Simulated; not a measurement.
## Geometry relaxation of Ta$_{2}$Si (part 1 of 2)

The run: geometry relaxation of Ta$_{2}$Si (disordered cell, 12 atoms in the cell). Method and program: DFT PBE, scalar-relativistic, plane waves, PAW, no spin polarisation.

It belongs to a series of runs on one base structure; here: atoms packed at random at 1.08 times the crystal's volume, relaxed further on a centred mesh.

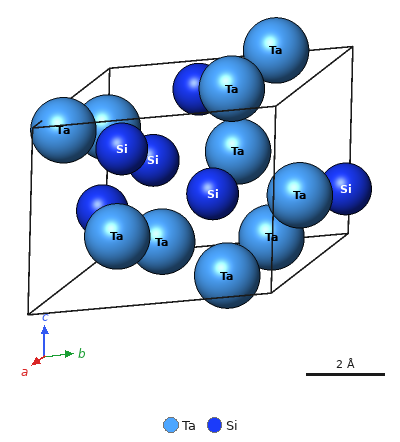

The structure as given in the input (spheres-only view of the cell of the calculation, seen slightly off an axis). An atom can appear more than once, as a periodic image.

Results in brief:

| quantity | value |
| --- | --- |
| outcome | converged |
| electrons treated | 120 |
| free energy | −82002.8633 eV |
| Fermi energy | 16.133 eV |
| gap on the k-point mesh | none (metallic) |
| pressure | 0.01 GPa |
| final volume | 204.47 Å³ |
| largest force (length of the vector) at the end | 0.049 eV/Å |
| hardware | 2 threads of Intel Xeon @ 2.50GHz (Skylake/Cascade Lake), 189 GiB of memory available, shared host |
| wall time | 3.5 min (CPU time 6.7 min) |
| peak memory | 0.63 GiB |

Notes:

Spin–orbit coupling is left out, which matters for Ta.

Input:
```yaml
crystal:
  lattice:
    - [6.3070964615, -0.0102997548, -0.1952031747]
    - [-0.0223124762, 6.696039865, 0.455792949]
    - [-0.224058026, 0.4969522095, 4.8946175422]
  atoms:
    - { symbol: Ta, position: [0.5939374874, 0.6907455254, 0.0003440075] }
    - { symbol: Ta, position: [0.7694119286, 0.0554244587, 0.9078097946] }
    - { symbol: Ta, position: [0.3697203885, 0.3491938701, 0.1500526035] }
    - { symbol: Ta, position: [0.0718353642, 0.7064895344, 0.0361210703] }
    - { symbol: Ta, position: [0.8811882334, 0.3229225125, 0.3445046191] }
    - { symbol: Ta, position: [0.270142711, 0.0827234972, 0.7594170388] }
    - { symbol: Ta, position: [0.2591365899, 0.6184969042, 0.5662719726] }
    - { symbol: Ta, position: [0.5233207598, 0.9599046165, 0.3758970713] }
    - { symbol: Si, position: [0.84314093, 0.6997630341, 0.5160754828] }
    - { symbol: Si, position: [0.1143986133, 0.0203000753, 0.2722127002] }
    - { symbol: Si, position: [0.0040810601, 0.3709668428, 0.8461180585] }
    - { symbol: Si, position: [0.5659400985, 0.3653771302, 0.6456396006] }
  symmetry: { detect: false }
basis:
  ecutwfc: 420
kpoints:
  mp_grid: { grid: [3, 3, 4] }
hamiltonian:
  xc: pbe
scf:
  occupations: { method: gaussian, width: 0.1 }
  lower_state_search: "off"
output:
  forces: true
  stress: true
  eigenvalues: true
relax:
  adjacent_minimum: "off"
  f_tol: 0.04
  max_steps: 25
  cell: { stress_tol: 0.3 }
```

Launch command:
```bash
dft run input.yaml --threads 2 --pin off --max-ram 5120MiB --backend cpu --events-out ev --progress --plain --runs-dir out
```

Output:
```
Engine: dft, x86_64-unknown-linux-gnu
Pseudopotentials: kind: paw
Pseudopotential: Ta, paw, valence charge 13, recommended cutoff 420 eV (normal), Ta.paw
Pseudopotential: Si, paw, valence charge 4, recommended cutoff 420 eV (normal), Si.paw
Functional definition: PBE
  parameter kappa = 0.804
  parameter beta = 0.06672455060314922
  exchange = pbe_x(kappa = kappa, mu = beta*pi^2/3)
  correlation = pbe_c(beta = beta)
Crystal: 12 atoms, lattice volume = 204.993 Å³
Basis set: ecut = 420 eV, 4003 PW (Γ), exchange–correlation on 90×90×72 points (8 copies of the dense FFT grid, shifted against one another)
Bands: 72, of which v1, the nominal top of the filled ones, is band 60 counted from 1 (59 counted from 0)
Symmetry: 1 space group operations
k-points: 19 of 36 (time reversal used)
Non-local potential: Ta, projectors of the file, l = 0: 3, l = 1: 2, l = 2: 2, l = 3: 1
Non-local potential: Si, projectors of the file, l = 0: 2, l = 1: 2, l = 2: 2
PAW form: soft (Blöchl's): semilocal exchange-correlation on the pseudo side does not see the compensation charge
PAW one-centre angular grid: Ta, 590 points (default); XC on 64 Gauss nodes
PAW one-centre angular grid: Si, 110 points (default); XC on 64 Gauss nodes
Initial density: superposition of atomic densities (neutral atoms: chi_scale 0, normalization atom), corrected by the library's trained network
Initial wavefunctions: pseudopotential atomic-orbital guess
Functional: x = pbe(κ = 0.804, μ = 0.2195149727645171), c = pbe(β = 0.06672455060314922)
SCF iter   1: F=—  HF=-82002.817755 eV  |F-HF|=—  |Δ(HF+E_count)|=         —  Δρ=5.61e-3  dr2=1.00e-1  ethr=1.77e-3  ⟨swp⟩=7.0  Hψ=5736  notcnv=0
preconditioner: auto → Kerker (q_TF=auto, 2.495 Å⁻¹)  [metal: Δε(μ)=0.037 eV  Ē_g=4.985 eV  σ=0.100 eV  W_gap=0.20  n_scr=52 (ndim 8)  ℏωp=19.4 eV  f_vac=0.000  D(μ)=6.77/eV (n_scr^D=48)]
SCF iter   2: F=—  HF=-82002.809481 eV  |F-HF|=—  |Δ(HF+E_count)|=   8.27e-3  Δρ=3.29e-3  dr2=2.47e-2  ethr=8.33e-5  ⟨swp⟩=1.7  Hψ=1599  notcnv=0
SCF iter   3: F=—  HF=-82002.806147 eV  |F-HF|=—  |Δ(HF+E_count)|=   3.33e-3  Δρ=8.74e-4  dr2=3.97e-3  ethr=2.06e-5  ⟨swp⟩=2.0  Hψ=1721  notcnv=0
SCF iter   4: F=—  HF=-82002.805702 eV  |F-HF|=—  |Δ(HF+E_count)|=   4.46e-4  Δρ=2.48e-4  dr2=1.89e-4  ethr=3.31e-6  ⟨swp⟩=2.0  Hψ=1586  notcnv=0
SCF iter   5: F=—  HF=-82002.805676 eV  |F-HF|=—  |Δ(HF+E_count)|=   2.57e-5  Δρ=9.37e-5  dr2=4.45e-5  ethr=1.58e-7  ⟨swp⟩=2.0  Hψ=1825  notcnv=0
SCF iter   6: F=—  HF=-82002.805627 eV  |F-HF|=—  |Δ(HF+E_count)|=   4.85e-5  Δρ=2.99e-5  dr2=4.06e-6  ethr=3.71e-8  ⟨swp⟩=2.0  Hψ=1699  notcnv=0
SCF iter   7: F=—  HF=-82002.805627 eV  |F-HF|=—  |Δ(HF+E_count)|=   4.39e-7  Δρ=1.12e-5  dr2=6.44e-7  ethr=3.39e-9  ⟨swp⟩=2.0  Hψ=1766  notcnv=0
SCF iter   8: F=—  HF=-82002.805627 eV  |F-HF|=—  |Δ(HF+E_count)|=   5.59e-8  Δρ=4.43e-6  dr2=1.05e-7  ethr=5.37e-10  ⟨swp⟩=2.0  Hψ=1783  notcnv=0
SCF iter   9: F=-82002.805627 eV  HF=-82002.805627 eV  |F-HF|=2.94e-9  |Δ(HF+E_count)|=   1.21e-8  Δρ=1.08e-6  dr2=4.73e-9  ethr=8.33e-11  ⟨swp⟩=10.2  Hψ=4909  notcnv=0
SCF 1 converged in 9 iterations: F = -82002.805627 eV  dr2 = 4.73e-9
  greatest PAW one-centre occupation: 0.999 electrons in one spin orbital (limit 2), on the Ta atom at site 6 (counted from 0), in its partial waves of l = 0
relax step   1: F+E_penalty+E_count = -82002.80562690 eV  Δ(F+E_penalty+E_count) = +0.000e0 eV  max|allowed force component| = 2.171e-1 eV/Å  Δτ_max = 0.0000 Å  P = +0.137 GPa  Ω = 204.993 Å³  (9 SCF iters, dr2 threshold 1.00e-7 eV, accepted)
Crystal: 12 atoms, lattice volume = 205.208 Å³
Basis set: ecut = 420 eV, 4017 PW (Γ), exchange–correlation on 90×90×72 points (8 copies of the dense FFT grid, shifted against one another)
Initial density: handed on by an earlier stage of this run
Initial wavefunctions: those handed on with the density
iter 1 solved again at ethr=2.24e-4 eV; its pass at ethr=3.10e-3 eV (dr2=2.69e-1 eV) is discarded
SCF iter   1: F=—  HF=-82002.854247 eV  |F-HF|=—  |Δ(HF+E_count)|=         —  Δρ=6.32e-3  dr2=2.68e-1  ethr=2.24e-4  ⟨swp⟩=1.0  Hψ=6328  notcnv=0
preconditioner: auto → Kerker (q_TF=auto, 2.495 Å⁻¹)  [metal: Δε(μ)=0.042 eV  Ē_g=4.966 eV  σ=0.100 eV  W_gap=0.24  n_scr=52 (ndim 8)  ℏωp=19.4 eV  f_vac=0.000  D(μ)=7.04/eV (n_scr^D=52)]
SCF iter   2: F=—  HF=-82002.829948 eV  |F-HF|=—  |Δ(HF+E_count)|=   2.43e-2  Δρ=3.14e-3  dr2=3.44e-2  ethr=2.23e-4  ⟨swp⟩=1.1  Hψ=1369  notcnv=0
SCF iter   3: F=—  HF=-82002.824114 eV  |F-HF|=—  |Δ(HF+E_count)|=   5.83e-3  Δρ=1.16e-3  dr2=7.57e-3  ethr=2.87e-5  ⟨swp⟩=2.2  Hψ=1841  notcnv=0
SCF iter   4: F=—  HF=-82002.822993 eV  |F-HF|=—  |Δ(HF+E_count)|=   1.12e-3  Δρ=2.30e-4  dr2=1.34e-4  ethr=6.31e-6  ⟨swp⟩=2.0  Hψ=1724  notcnv=0
SCF iter   5: F=—  HF=-82002.822955 eV  |F-HF|=—  |Δ(HF+E_count)|=   3.77e-5  Δρ=9.23e-5  dr2=4.77e-5  ethr=1.12e-7  ⟨swp⟩=2.0  Hψ=1905  notcnv=0
SCF iter   6: F=—  HF=-82002.822949 eV  |F-HF|=—  |Δ(HF+E_count)|=   6.06e-6  Δρ=2.34e-5  dr2=2.56e-6  ethr=3.97e-8  ⟨swp⟩=2.0  Hψ=1696  notcnv=0
SCF iter   7: F=-82002.822949 eV  HF=-82002.822949 eV  |F-HF|=1.91e-7  |Δ(HF+E_count)|=   2.77e-7  Δρ=6.68e-6  dr2=2.28e-7  ethr=1.00e-9  ⟨swp⟩=7.4  Hψ=5505  notcnv=0
SCF 2 converged in 7 iterations: F = -82002.822949 eV  dr2 = 2.28e-7
  greatest PAW one-centre occupation: 0.999 electrons in one spin orbital (limit 2), on the Ta atom at site 1 (counted from 0), in its partial waves of l = 0
relax step   2: F+E_penalty+E_count = -82002.82294856 eV  Δ(F+E_penalty+E_count) = -1.732e-2 eV  max|allowed force component| = 2.259e-1 eV/Å  Δτ_max = 0.0717 Å  P = -0.009 GPa  Ω = 205.208 Å³  energy of the carried Pulay correction = -6.753e-5 eV  (7 SCF iters, dr2 threshold 1.20e-6 eV, accepted)
Crystal: 12 atoms, lattice volume = 204.906 Å³
iter 1 solved again at ethr=2.68e-5 eV; its pass at ethr=3.10e-3 eV (dr2=3.22e-2 eV) is discarded
SCF iter   1: F=—  HF=-82002.847755 eV  |F-HF|=—  |Δ(HF+E_count)|=         —  Δρ=2.29e-3  dr2=3.31e-2  ethr=2.68e-5  ⟨swp⟩=3.0  Hψ=6049  notcnv=0
preconditioner: auto → Kerker (q_TF=auto, 2.496 Å⁻¹)  [metal: Δε(μ)=0.005 eV  Ē_g=4.967 eV  σ=0.100 eV  W_gap=0.03  n_scr=52 (ndim 8)  ℏωp=19.4 eV  f_vac=0.000  D(μ)=6.78/eV (n_scr^D=48)]
SCF iter   2: F=—  HF=-82002.844372 eV  |F-HF|=—  |Δ(HF+E_count)|=   3.38e-3  Δρ=1.15e-3  dr2=4.85e-3  ethr=2.68e-5  ⟨swp⟩=1.2  Hψ=1371  notcnv=0
SCF iter   3: F=—  HF=-82002.843369 eV  |F-HF|=—  |Δ(HF+E_count)|=   1.00e-3  Δρ=4.34e-4  dr2=1.30e-3  ethr=4.04e-6  ⟨swp⟩=2.0  Hψ=1658  notcnv=0
SCF iter   4: F=—  HF=-82002.843162 eV  |F-HF|=—  |Δ(HF+E_count)|=   2.06e-4  Δρ=1.01e-4  dr2=2.75e-5  ethr=1.08e-6  ⟨swp⟩=2.0  Hψ=1744  notcnv=0
SCF iter   5: F=—  HF=-82002.843133 eV  |F-HF|=—  |Δ(HF+E_count)|=   2.93e-5  Δρ=3.96e-5  dr2=6.50e-6  ethr=2.29e-8  ⟨swp⟩=2.0  Hψ=1916  notcnv=0
SCF iter   6: F=-82002.843132 eV  HF=-82002.843132 eV  |F-HF|=3.22e-7  |Δ(HF+E_count)|=   9.52e-7  Δρ=1.02e-5  dr2=4.29e-7  ethr=1.00e-9  ⟨swp⟩=5.2  Hψ=5921  notcnv=0
SCF 3 converged in 6 iterations: F = -82002.843132 eV  dr2 = 4.29e-7
relax step   3: F+E_penalty+E_count = -82002.84313188 eV  Δ(F+E_penalty+E_count) = -2.018e-2 eV  max|allowed force component| = 1.018e-1 eV/Å  Δτ_max = 0.0251 Å  P = +0.065 GPa  Ω = 204.906 Å³  energy of the carried Pulay correction = +2.732e-5 eV  (6 SCF iters, dr2 threshold 1.20e-6 eV, accepted)
Crystal: 12 atoms, lattice volume = 204.764 Å³
iter 1 solved again at ethr=1.30e-5 eV; its pass at ethr=3.10e-3 eV (dr2=1.56e-2 eV) is discarded
SCF iter   1: F=—  HF=-82002.849705 eV  |F-HF|=—  |Δ(HF+E_count)|=         —  Δρ=2.04e-3  dr2=1.58e-2  ethr=1.30e-5  ⟨swp⟩=1.6  Hψ=5999  notcnv=0
preconditioner: auto → Kerker (q_TF=auto, 2.496 Å⁻¹)  [metal: Δε(μ)=0.038 eV  Ē_g=4.965 eV  σ=0.100 eV  W_gap=0.20  n_scr=52 (ndim 8)  ℏωp=19.4 eV  f_vac=0.000  D(μ)=6.54/eV (n_scr^D=46)]
SCF iter   2: F=—  HF=-82002.848110 eV  |F-HF|=—  |Δ(HF+E_count)|=   1.60e-3  Δρ=1.08e-3  dr2=2.40e-3  ethr=1.30e-5  ⟨swp⟩=1.9  Hψ=1420  notcnv=0
SCF iter   3: F=—  HF=-82002.847755 eV  |F-HF|=—  |Δ(HF+E_count)|=   3.55e-4  Δρ=4.11e-4  dr2=5.89e-4  ethr=2.00e-6  ⟨swp⟩=2.3  Hψ=1703  notcnv=0
SCF iter   4: F=—  HF=-82002.847650 eV  |F-HF|=—  |Δ(HF+E_count)|=   1.04e-4  Δρ=7.54e-5  dr2=1.42e-5  ethr=4.91e-7  ⟨swp⟩=2.0  Hψ=1791  notcnv=0
SCF iter   5: F=—  HF=-82002.847648 eV  |F-HF|=—  |Δ(HF+E_count)|=   1.85e-6  Δρ=2.68e-5  dr2=3.04e-6  ethr=1.18e-8  ⟨swp⟩=2.0  Hψ=1910  notcnv=0
SCF iter   6: F=-82002.847648 eV  HF=-82002.847648 eV  |F-HF|=1.08e-7  |Δ(HF+E_count)|=   3.71e-7  Δρ=6.88e-6  dr2=1.62e-7  ethr=5.40e-10  ⟨swp⟩=4.9  Hψ=5708  notcnv=0
SCF 4 converged in 6 iterations: F = -82002.847648 eV  dr2 = 1.62e-7
relax step   4: F+E_penalty+E_count = -82002.84764794 eV  Δ(F+E_penalty+E_count) = -4.516e-3 eV  max|allowed force component| = 1.341e-1 eV/Å  Δτ_max = 0.0407 Å  P = +0.027 GPa  Ω = 204.764 Å³  energy of the carried Pulay correction = +7.209e-5 eV  (6 SCF iters, dr2 threshold 6.48e-7 eV, accepted)
Crystal: 12 atoms, lattice volume = 204.589 Å³
iter 1 solved again at ethr=4.52e-5 eV; its pass at ethr=3.10e-3 eV (dr2=5.42e-2 eV) is discarded
SCF iter   1: F=—  HF=-82002.864255 eV  |F-HF|=—  |Δ(HF+E_count)|=         —  Δρ=3.20e-3  dr2=5.56e-2  ethr=4.52e-5  ⟨swp⟩=1.0  Hψ=6164  notcnv=0
preconditioner: auto → Kerker (q_TF=auto, 2.496 Å⁻¹)  [metal: Δε(μ)=0.082 eV  Ē_g=4.968 eV  σ=0.100 eV  W_gap=0.41  n_scr=52 (ndim 8)  ℏωp=19.4 eV  f_vac=0.000  D(μ)=6.01/eV (n_scr^D=42)]
SCF iter   2: F=—  HF=-82002.858354 eV  |F-HF|=—  |Δ(HF+E_count)|=   5.90e-3  Δρ=1.73e-3  dr2=1.13e-2  ethr=4.52e-5  ⟨swp⟩=1.3  Hψ=1373  notcnv=0
SCF iter   3: F=—  HF=-82002.856320 eV  |F-HF|=—  |Δ(HF+E_count)|=   2.03e-3  Δρ=6.22e-4  dr2=2.50e-3  ethr=9.40e-6  ⟨swp⟩=2.0  Hψ=1751  notcnv=0
SCF iter   4: F=—  HF=-82002.855961 eV  |F-HF|=—  |Δ(HF+E_count)|=   3.59e-4  Δρ=1.33e-4  dr2=4.42e-5  ethr=2.08e-6  ⟨swp⟩=2.0  Hψ=1835  notcnv=0
SCF iter   5: F=—  HF=-82002.855935 eV  |F-HF|=—  |Δ(HF+E_count)|=   2.61e-5  Δρ=5.09e-5  dr2=1.20e-5  ethr=3.68e-8  ⟨swp⟩=2.0  Hψ=1914  notcnv=0
SCF iter   6: F=-82002.855933 eV  HF=-82002.855933 eV  |F-HF|=2.18e-7  |Δ(HF+E_count)|=   1.61e-6  Δρ=1.20e-5  dr2=4.31e-7  ethr=9.36e-10  ⟨swp⟩=5.4  Hψ=6389  notcnv=0
SCF 5 converged in 6 iterations: F = -82002.855933 eV  dr2 = 4.31e-7
relax step   5: F+E_penalty+E_count = -82002.85593324 eV  Δ(F+E_penalty+E_count) = -8.285e-3 eV  max|allowed force component| = 8.179e-2 eV/Å  Δτ_max = 0.0663 Å  P = +0.050 GPa  Ω = 204.589 Å³  energy of the carried Pulay correction = +1.271e-4 eV  (6 SCF iters, dr2 threshold 1.12e-6 eV, accepted)
Crystal: 12 atoms, lattice volume = 204.654 Å³
Basis set: ecut = 420 eV, 4007 PW (Γ), exchange–correlation on 90×90×72 points (8 copies of the dense FFT grid, shifted against one another)
iter 1 solved again at ethr=6.86e-5 eV; its pass at ethr=3.10e-3 eV (dr2=8.23e-2 eV) is discarded
SCF iter   1: F=—  HF=-82002.865462 eV  |F-HF|=—  |Δ(HF+E_count)|=         —  Δρ=5.72e-3  dr2=8.04e-2  ethr=6.86e-5  ⟨swp⟩=1.0  Hψ=6481  notcnv=0
preconditioner: auto → Kerker (q_TF=auto, 2.496 Å⁻¹)  [metal: Δε(μ)=0.018 eV  Ē_g=4.947 eV  σ=0.100 eV  W_gap=0.10  n_scr=52 (ndim 8)  ℏωp=19.4 eV  f_vac=0.000  D(μ)=6.43/eV (n_scr^D=46)]
SCF iter   2: F=—  HF=-82002.856167 eV  |F-HF|=—  |Δ(HF+E_count)|=   9.29e-3  Δρ=3.22e-3  dr2=1.98e-2  ethr=6.70e-5  ⟨swp⟩=1.1  Hψ=1369  notcnv=0
SCF iter   3: F=—  HF=-82002.852776 eV  |F-HF|=—  |Δ(HF+E_count)|=   3.39e-3  Δρ=8.90e-4  dr2=3.64e-3  ethr=1.65e-5  ⟨swp⟩=2.0  Hψ=1686  notcnv=0
SCF iter   4: F=—  HF=-82002.852283 eV  |F-HF|=—  |Δ(HF+E_count)|=   4.93e-4  Δρ=1.90e-4  dr2=7.50e-5  ethr=3.03e-6  ⟨swp⟩=2.0  Hψ=1777  notcnv=0
SCF iter   5: F=—  HF=-82002.852263 eV  |F-HF|=—  |Δ(HF+E_count)|=   2.07e-5  Δρ=4.73e-5  dr2=1.14e-5  ethr=6.25e-8  ⟨swp⟩=2.0  Hψ=1904  notcnv=0
SCF iter   6: F=—  HF=-82002.852261 eV  |F-HF|=—  |Δ(HF+E_count)|=   1.47e-6  Δρ=1.50e-5  dr2=7.74e-7  ethr=9.50e-9  ⟨swp⟩=2.0  Hψ=1748  notcnv=0
SCF iter   7: F=-82002.852261 eV  HF=-82002.852261 eV  |F-HF|=3.66e-8  |Δ(HF+E_count)|=   1.23e-7  Δρ=3.76e-6  dr2=5.63e-8  ethr=3.48e-10  ⟨swp⟩=7.1  Hψ=5477  notcnv=0
SCF 6 converged in 7 iterations: F = -82002.852261 eV  dr2 = 5.63e-8
relax step   6: F+E_penalty+E_count = -82002.85226087 eV  Δ(F+E_penalty+E_count) = +3.672e-3 eV  max|allowed force component| = 2.151e-1 eV/Å  Δτ_max = 0.0801 Å  P = -0.067 GPa  Ω = 204.654 Å³  energy of the carried Pulay correction = +1.067e-4 eV  (7 SCF iters, dr2 threshold 4.18e-7 eV, rejected (line search))
Crystal: 12 atoms, lattice volume = 204.470 Å³
Basis set: ecut = 420 eV, 4001 PW (Γ), exchange–correlation on 90×90×72 points (8 copies of the dense FFT grid, shifted against one another)
iter 1 solved again at ethr=1.65e-5 eV; its pass at ethr=3.10e-3 eV (dr2=1.98e-2 eV) is discarded
SCF iter   1: F=—  HF=-82002.866043 eV  |F-HF|=—  |Δ(HF+E_count)|=         —  Δρ=2.99e-3  dr2=2.05e-2  ethr=1.65e-5  ⟨swp⟩=1.0  Hψ=6221  notcnv=0
preconditioner: auto → Kerker (q_TF=auto, 2.496 Å⁻¹)  [metal: Δε(μ)=0.023 eV  Ē_g=4.960 eV  σ=0.100 eV  W_gap=0.13  n_scr=52 (ndim 8)  ℏωp=19.4 eV  f_vac=0.000  D(μ)=6.21/eV (n_scr^D=42)]
SCF iter   2: F=—  HF=-82002.863855 eV  |F-HF|=—  |Δ(HF+E_count)|=   2.19e-3  Δρ=1.70e-3  dr2=5.43e-3  ethr=1.65e-5  ⟨swp⟩=1.0  Hψ=1368  notcnv=0
SCF iter   3: F=—  HF=-82002.863000 eV  |F-HF|=—  |Δ(HF+E_count)|=   8.55e-4  Δρ=4.38e-4  dr2=9.47e-4  ethr=4.52e-6  ⟨swp⟩=2.0  Hψ=1724  notcnv=0
SCF iter   4: F=—  HF=-82002.862882 eV  |F-HF|=—  |Δ(HF+E_count)|=   1.18e-4  Δρ=9.95e-5  dr2=1.76e-5  ethr=7.89e-7  ⟨swp⟩=2.0  Hψ=1715  notcnv=0
SCF iter   5: F=—  HF=-82002.862878 eV  |F-HF|=—  |Δ(HF+E_count)|=   3.88e-6  Δρ=2.40e-5  dr2=2.76e-6  ethr=1.46e-8  ⟨swp⟩=2.0  Hψ=1909  notcnv=0
SCF iter   6: F=—  HF=-82002.862857 eV  |F-HF|=—  |Δ(HF+E_count)|=   2.06e-5  Δρ=8.07e-6  dr2=2.41e-7  ethr=2.30e-9  ⟨swp⟩=2.0  Hψ=1738  notcnv=0
SCF iter   7: F=—  HF=-82002.862857 eV  |F-HF|=—  |Δ(HF+E_count)|=   3.71e-8  Δρ=2.12e-6  dr2=1.86e-8  ethr=2.01e-10  ⟨swp⟩=2.0  Hψ=1838  notcnv=0
SCF iter   8: F=-82002.862857 eV  HF=-82002.862857 eV  |F-HF|=3.62e-9  |Δ(HF+E_count)|=   3.38e-9  Δρ=8.35e-7  dr2=4.20e-9  ethr=3.60e-12  ⟨swp⟩=6.3  Hψ=5036  notcnv=0
SCF 7 converged in 8 iterations: F = -82002.862857 eV  dr2 = 4.20e-9
relax step   7: F+E_penalty+E_count = -82002.86285724 eV  Δ(F+E_penalty+E_count) = -6.924e-3 eV  max|allowed force component| = 3.631e-2 eV/Å  Δτ_max = 0.0389 Å  P = +0.013 GPa  Ω = 204.470 Å³  energy of the carried Pulay correction = +1.648e-4 eV  (8 SCF iters, accepted)
Basis set: ecut = 420 eV, 4001 PW (Γ), exchange–correlation on 90×96×72 points (8 copies of the dense FFT grid, shifted against one another)
Initial wavefunctions: pseudopotential atomic-orbital guess (no wavefunctions were taken with the density)
iter 1 solved again at ethr=8.25e-7 eV; its pass at ethr=3.10e-3 eV (dr2=9.90e-4 eV) is discarded
SCF iter   1: F=—  HF=-82002.863161 eV  |F-HF|=—  |Δ(HF+E_count)|=         —  Δρ=1.90e-4  dr2=1.98e-6  ethr=8.25e-7  ⟨swp⟩=3.0  Hψ=8801  notcnv=0
eigensolver tolerance schedule: the retry pair's looser diagonalisation over-reported the residual by 498.08 of it (diagonalisation noise at 0.15 of the residual, at the tolerance the schedule requests for it); recorded, not acted on — ethr = c·dr2/N_el stays at c = 1.0e-1
preconditioner: auto → Kerker (q_TF=auto, 2.496 Å⁻¹)  [metal: Δε(μ)=0.022 eV  Ē_g=4.957 eV  σ=0.100 eV  W_gap=0.13  n_scr=52 (ndim 8)  ℏωp=19.4 eV  f_vac=0.000  D(μ)=6.24/eV (n_scr^D=42)]
SCF iter   2: F=—  HF=-82002.863241 eV  |F-HF|=—  |Δ(HF+E_count)|=   8.05e-5  Δρ=9.68e-5  dr2=5.22e-7  ethr=1.65e-9  ⟨swp⟩=2.3  Hψ=1915  notcnv=0
SCF iter   3: F=-82002.863278 eV  HF=-82002.863278 eV  |F-HF|=9.60e-10  |Δ(HF+E_count)|=   3.67e-5  Δρ=1.41e-6  dr2=3.07e-9  ethr=3.60e-12  ⟨swp⟩=7.0  Hψ=6988  notcnv=0
SCF 8 converged in 3 iterations: F = -82002.863278 eV  dr2 = 3.07e-9
relax step   8: F+E_penalty+E_count = -82002.86327800 eV  Δ(F+E_penalty+E_count) = -4.208e-4 eV  max|allowed force component| = 3.632e-2 eV/Å  Δτ_max = 0.0000 Å  P = +0.014 GPa  Ω = 204.470 Å³  stress off target by 8.21e-2 GPa  SCF on the basis re-selected at this cell (its energy is not comparable with the rows above)  (3 SCF iters)
```

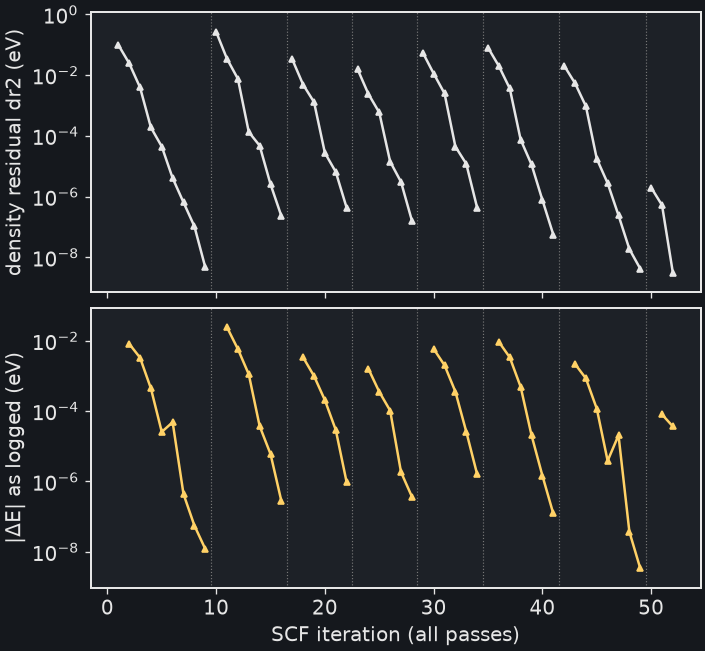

Convergence of the self-consistent field: density residual dr2 and size of the energy change against the SCF iteration. The dotted lines part the SCF passes of the relaxation: geometry steps, rejected trials and re-solves on a re-selected basis. The 8 passes take 3 to 9 iterations each, 52 in all.
